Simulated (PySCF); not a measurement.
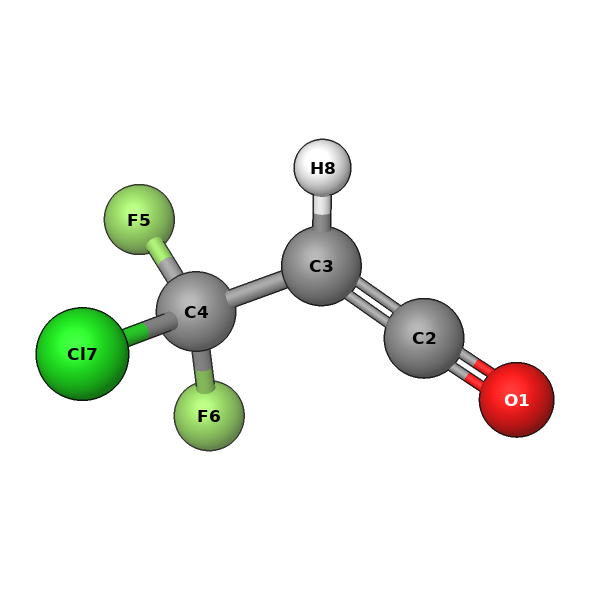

The geometry was computed by an optimisation with GFN2-xTB. No frequency run is at hand to confirm it as a minimum. Method: B3LYP/pcJ-1 indirect spin-spin coupling, non-relativistic, gas phase (PySCF 2.14.0). Isotopes: 13C, 19F, 1H, 17O.

Give the spin–spin coupling constants of these pairs, with the number of bonds between them: O1/C2, C2/C3, C3/C4, C4/F5, C4/F6, O1/C3, C2/C4, C2/H8, C3/F5, O1/H8, F5/H8.

```json
{"pair": "O1, C2", "bonds apart": "1", "J (Hz)": "13.9"}
{"pair": "C2, C3", "bonds apart": "1", "J (Hz)": "137.8"}
{"pair": "C3, C4", "bonds apart": "1", "J (Hz)": "89.4"}
{"pair": "C4, F5", "bonds apart": "1", "J (Hz)": "−368.0"}
{"pair": "C4, F6", "bonds apart": "1", "J (Hz)": "−363.9"}
{"pair": "O1, C3", "bonds apart": "2", "J (Hz)": "3.0"}
{"pair": "C2, C4", "bonds apart": "2", "J (Hz)": "4.5"}
{"pair": "C2, H8", "bonds apart": "2", "J (Hz)": "1.5"}
{"pair": "C3, F5", "bonds apart": "2", "J (Hz)": "44.9"}
{"pair": "O1, H8", "bonds apart": "3", "J (Hz)": "−1.1"}
{"pair": "F5, H8", "bonds apart": "3", "J (Hz)": "1.6"}
```

Density functionals are unreliable for couplings to fluorine, so those rows may be far off.

Time and hardware: the B3LYP/pcJ-1 indirect spin-spin coupling run behind this (8 atoms in its input) took 37 s (wall time) on one thread (processor not recorded).
